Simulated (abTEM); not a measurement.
# Rocking curve of the 001 reflection of CsCaF₃

CsCaF₃ (space group Pm3̄m, No. 221), with a = 4.558 Å. A beam of 200 keV electrons is tilted in steps through the Bragg condition of 001 (1.0 on the axis, a tilt of 2.75 mrad), in a multislice simulation (abTEM) with the atoms at rest. It is also turned 46 mrad off the zone axis [110], so that at the Bragg condition 60 % or more of the intensity stays in the row of reflections through the direct beam and 001.

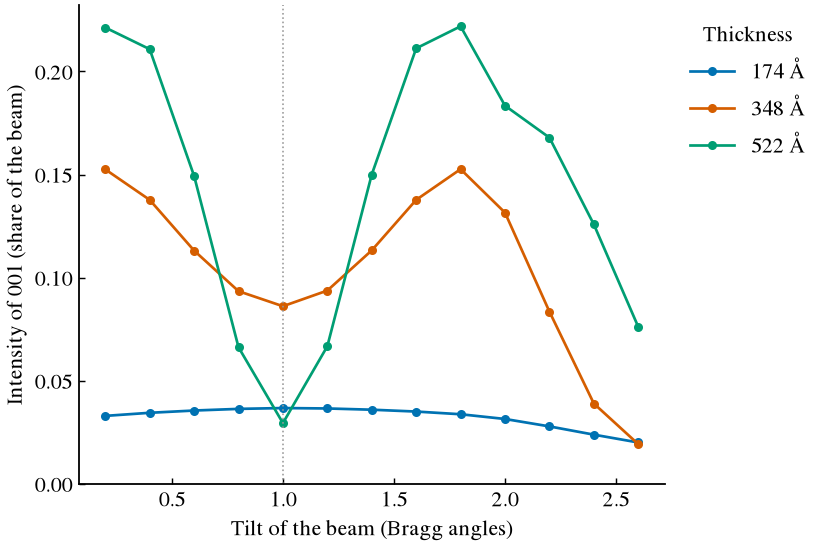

Behind 174 Å the curve is a single broad hump of 3.7 %. Behind 522 Å the highest value shown is 22 %, at 0.2 and 1.8 Bragg angles. The potential includes the change by bonding. With free atoms alone the curve for 522 Å would differ by up to 40 % of its highest value; such differences let electron diffraction measure bonding.

Cost of the run (abTEM, rocking curves, CsCaF3): 11 s of wall time on 1 thread of AMD EPYC 9B45 (Zen 5), shared host.
